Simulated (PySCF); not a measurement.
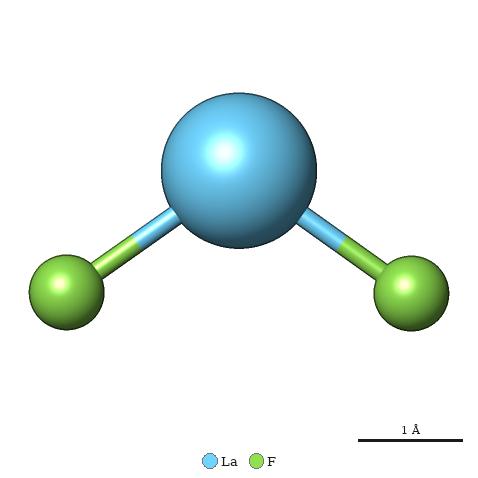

A ball-and-stick model of a molecule. Every bond is drawn as one stick, whatever its order.

The species has charge +1 and is a spin singlet. The computed structure is the end point of a PBE0/def2-TZVP with core potentials optimisation.

Question: Give the formula.

Answer: LaF₂⁺, 3 atoms: 1 lanthanum and 2 fluorine.

Question: Count the bonded pairs by element.

Answer: 2 F–La. Sticks follow a distance rule.

Question: What is the point group of this geometry?

Answer: C2v.

The parts below concern this one geometry. Atoms keep their numbers from picture to picture.

### Shape

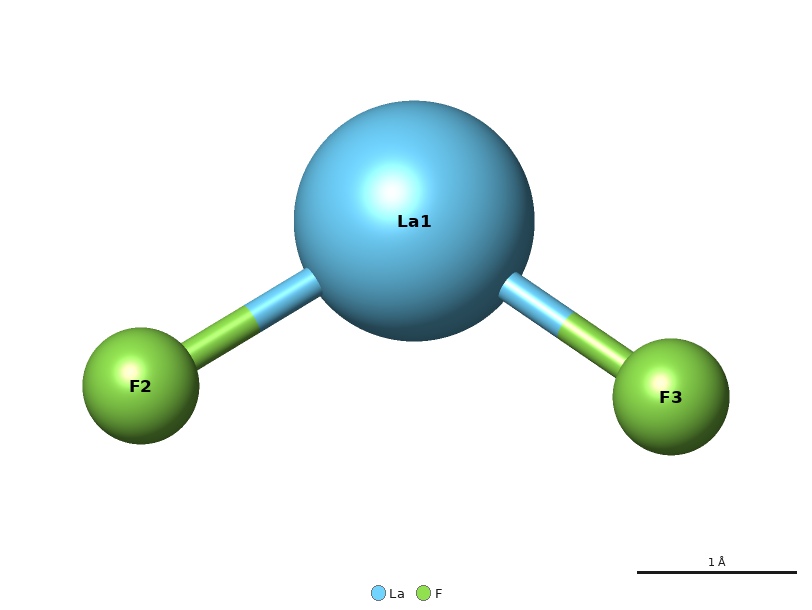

Numbered structure.

List the bonds and their lengths.

| bond | length (Å) |
| --- | --- |
| La1–F2 | 2.052 |
| La1–F3 | 2.052 |

### Thermal motion

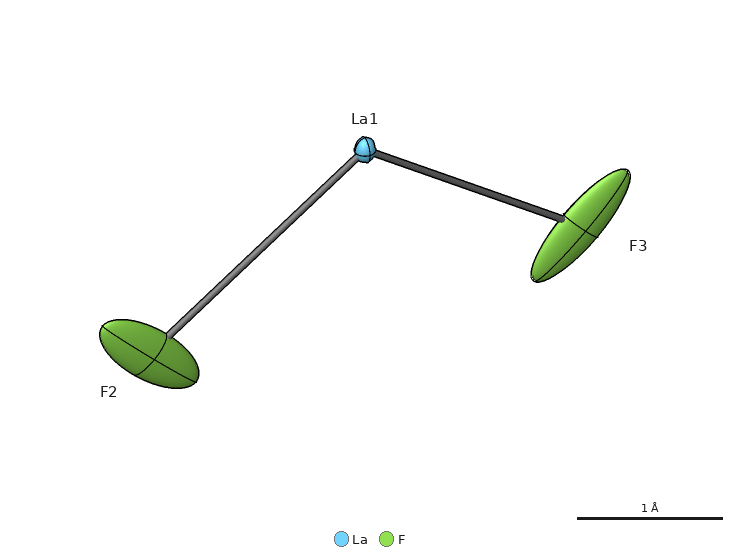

Displacement ellipsoids at the 50 % level, enlarged 3 times, from the internal vibrations of the free molecule (harmonic, no overall translation or rotation; no half-axis is drawn under 0.075 Å). Vibrations computed with RKS-based PBE0, La def2-TZVP with ECP46, F def2-TZVP; scalar-relativistic core potentials; density fitting (PySCF 2.14.0). Temperature: 400 K.

Question: Which atom moves most?

Answer: F2, F3, with U_eq = 0.0045 Å².

List U_eq and the three principal root-mean-square amplitudes for each kind of atom.

| atom | U_eq (Å²) | rms amplitudes (Å) |
| --- | --- | --- |
| La1 | 0.00017 | 0.000, 0.006, 0.022 |
| F2, F3 | 0.0045 | 0.000, 0.040, 0.109 |

### Electronic properties

Method: RKS-based PBE0, La def2-TZVP with ECP46, F def2-TZVP; scalar-relativistic core potentials; density fitting (PySCF 2.14.0).

Computed properties:

- HOMO energy (Kohn–Sham orbital): −15.71 eV
- LUMO energy (Kohn–Sham orbital): −7.37 eV
- HOMO–LUMO gap: 8.34 eV
- mean static polarisability: 24.4 bohr³
- ideal-gas entropy at 298 K (rigid rotor, harmonic): 287.4 J/(mol K)
- harmonic zero-point energy: 8.1 kJ/mol

### Vibrations

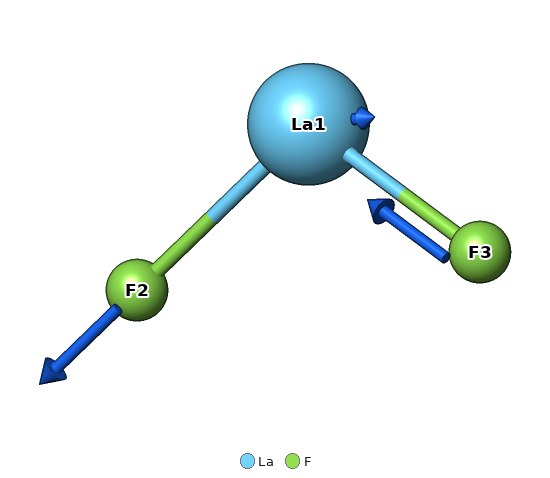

The arrows show one normal mode. Harmonic vibrations computed with RKS-based PBE0, La def2-TZVP with ECP46, F def2-TZVP; scalar-relativistic core potentials; density fitting (PySCF 2.14.0) at a stationary point of the same level.

Question: Describe the motion.

Answer: Mostly out-of-phase stretching of 2 La–F bonds.

Question: At what wavenumber does it lie?

Answer: 600 cm⁻¹, infrared intensity 205 km/mol; it is mode 2 of 3 counted from the lowest.

The search tried a few shapes and spins; others may lie lower.

Time and hardware: the PySCF run behind this (3 atoms in its input) took 14 s on 4 threads (processor not recorded).
